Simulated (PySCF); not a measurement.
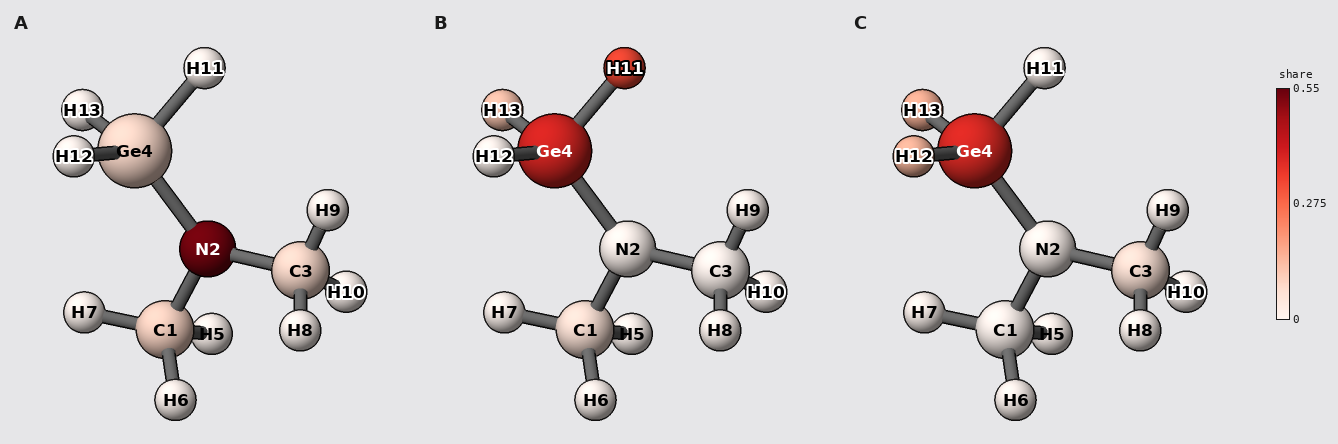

Each panel colours the atoms by their Löwdin share in one orbital (up to four of the largest shares; other atoms are shown as zero). Geometry: a distorted geometry made from a computed GFN2-xTB structure, not a minimum. Computed with B3LYP/def2-SVPD (PySCF 2.14.0).

**The panels show the HOMO−1, HOMO, LUMO, in some order. Which is which?**

A: HOMO, −6.02 eV; N2 0.53, C1 0.09, Ge4 0.08, C3 0.07
B: HOMO−1, −8.58 eV; Ge4 0.38, H11 0.32, H13 0.12, C1 0.05
C: LUMO, −0.16 eV; Ge4 0.37, H13 0.15, H12 0.14, C3 0.06

The TDDFT B3LYP/def2-SVPD run behind this (13 atoms in its input) took 14 s on one thread (processor not recorded).
